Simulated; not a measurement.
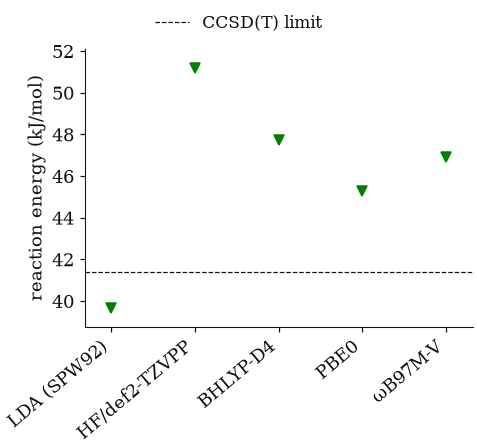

Electronic reaction energy of SnF₂ ([F][Sn][F]) [singlet] + H₂O (O) → SnHOF ([OH][Sn][F]) [singlet] + HF (F) (SMILES in brackets) at several levels (functionals in def2-TZVPP unless a basis is named), isolated molecules at PBE0-D4 triple-zeta geometries, minima by their frequencies, no zero-point or thermal terms. The line is frozen-core CCSD(T) at the basis limit (MP2 extrapolated from triple and quadruple zeta, plus CCSD(T) less MP2 in a smaller set). No dispersion term is added to PBE0. Core potentials past Kr.

### What do zero-point energy and temperature add?

Zero-point change −1.8 kJ/mol; at 298.15 K and 1 bar the CCSD(T) limit plus thermal terms gives an enthalpy of reaction of 39.5 and a free energy of 40.8 kJ/mol (harmonic PBE0-D4 modes, ideal gas).

### Give the values.

| level | kJ/mol | less CCSD(T) limit |
| --- | --- | --- |
| LDA (SPW92) | 39.7 | −1.7 |
| HF/def2-TZVPP | 51.2 | 9.8 |
| BHLYP-D4 | 47.7 | 6.4 |
| PBE0 | 45.3 | 3.9 |
| ωB97M-V | 46.9 | 5.5 |
| CCSD(T) limit | 41.4 | 0.0 |

Caveats: outer-core shells are correlated without core-valence functions, which makes the correlated values less sure; spin-orbit coupling is left out, and with Sn it can shift these values.
